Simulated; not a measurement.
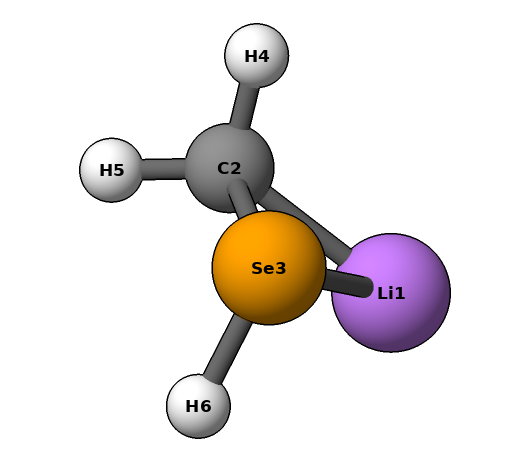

The questions are on Mulliken charges. The geometry was computed by an optimisation with PBE0-D4/def2-TZVP. No frequency run is at hand to confirm it as a minimum. Properties computed with RKS PBE0-D4/def2-TZVP.

Q: Which atom carries the highest charge (most positive or least negative)?

A: Li1 (0.72 e).

Q: And the lowest?

A: C2 (−0.81 e).

List the Mulliken charges.

```
atom  value (e)
 Li1       0.72
  C2      −0.81
 Se3      −0.29
  H4       0.13
  H5       0.13
  H6       0.12
```

Mulliken values depend strongly on the basis set and can even reverse the polarity of a bond.

Timing: the PBE0-D4/def2-TZVP relaxation behind this (6 atoms in its input) took 20 s of wall time on 2 threads of Arm Neoverse V2. The host was shared, and the program was a development build.
